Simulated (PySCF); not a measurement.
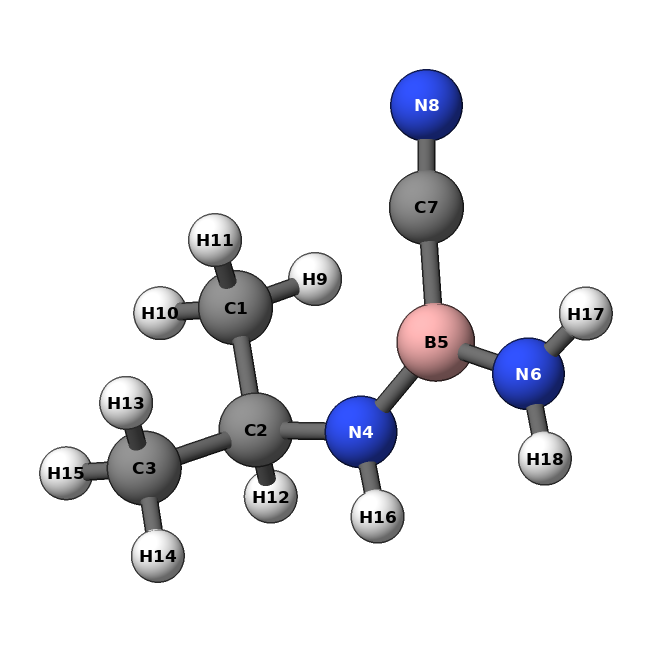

Computed geometry: GFN2-xTB optimisation. No frequency run is at hand to confirm it as a minimum. Method: GIAO PBE0/pcSseg-1 NMR shielding, non-relativistic, gas phase (PySCF 2.14.0). Principal shieldings σ11 ≤ σ22 ≤ σ33, span Ω = σ33 − σ11, skew κ = 3(σiso − σ22)/Ω.

Give the shielding tensors of the B atoms.

```csv
atom,σ11,σ22,σ33,σiso,Ω,κ
B5,49.5,95.4,115.7,86.8,66.2,−0.39
```

Shieldings and span in ppm.

The geometry is semi-empirical. Around B such bond lengths and angles can be off by a tenth of an ångström or more and by several degrees, and values that hang on the shape move with them.

The PBE0/pcSseg-1 NMR shielding run behind this (18 atoms in its input) took 50 s of wall time on one thread of Arm Neoverse N1, with a peak memory of 0.83 GiB. The host was shared with other jobs, which can slow a run.
